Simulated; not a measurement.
# K on Nb(110): the work function

The potential energy of an electron, averaged over planes parallel to the surface, for a clean slab of Nb(110) and one with K on its upper face (PBE). Zero is each slab's Fermi level.

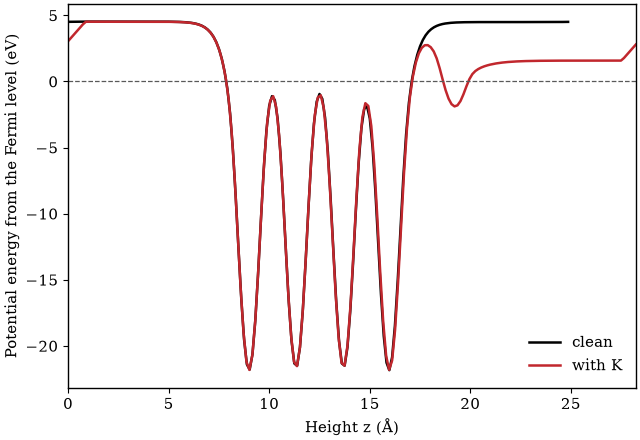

There is one K atom to 30.8 Å² of surface. K lowers the work function of the covered face from 4.49 to 1.58 eV; the bare lower face of the same slab stays at 4.52 eV. A drop means that the layer carries a dipole with its positive end outwards, of 0.50 e Å for each adsorbate. The slopes at the cell's edges are the counter-step of the dipole correction.

Values given without a source come from calculations.

Run times and hardware (PBE, cutoff 420 eV), all on 4 threads of Arm Neoverse V1, shared host:

| run | formula | atoms | k-mesh | wall time |
| --- | --- | --- | --- | --- |
| relaxation of atoms | Nb | 4 | 12×12×1 | 17 s |
| relaxation of atoms and DOS | KNb16 | 17 | 6×6×1 | 6.2 min |
